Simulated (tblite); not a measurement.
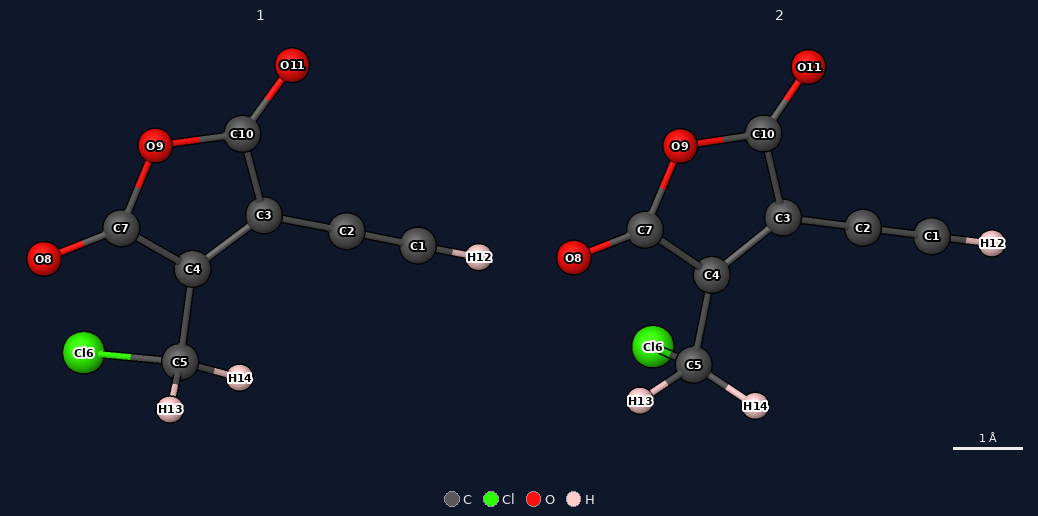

Two geometries of C$_{7}$H$_{3}$ClO$_{3}$, drawn at one scale. One is the start of a relaxation, the other its converged end. The picture is a ball-and-stick view, seen at a tilt.

Level of theory: GFN2-xTB geometry optimisation, gas phase (tblite 0.8.0). 

**Which of the two is the end point?**

Structure 2 is the relaxed one. The largest move after the best rigid fit is that of Cl6, 0.90 Å. By element the largest moves are Cl 0.90 Å, H 0.77 Å, O 0.29 Å, C 0.20 Å. Some distances before and after: C10–O11 1.259 → 1.188 Å, C7–O8 1.255 → 1.190 Å, C3–C4 1.309 → 1.350 Å, C4–C5 1.512 → 1.477 Å. Among the angles between lasting bonds that change: Cl6–C5–H13 113.8° → 107.0°, C4–C5–H13 105.6° → 110.8°, C2–C3–C10 125.9° → 122.4°. Groups turn about C4–C5 by about 40°. Over 87 geometry steps the energy falls by 0.625 eV.

The GFN2-xTB geometry optimisation behind this (14 atoms in its input) took 1.1 s of wall time on one thread of Arm Neoverse N1, with a peak memory of 0.18 GiB. The host was shared with other jobs, which can slow a run.
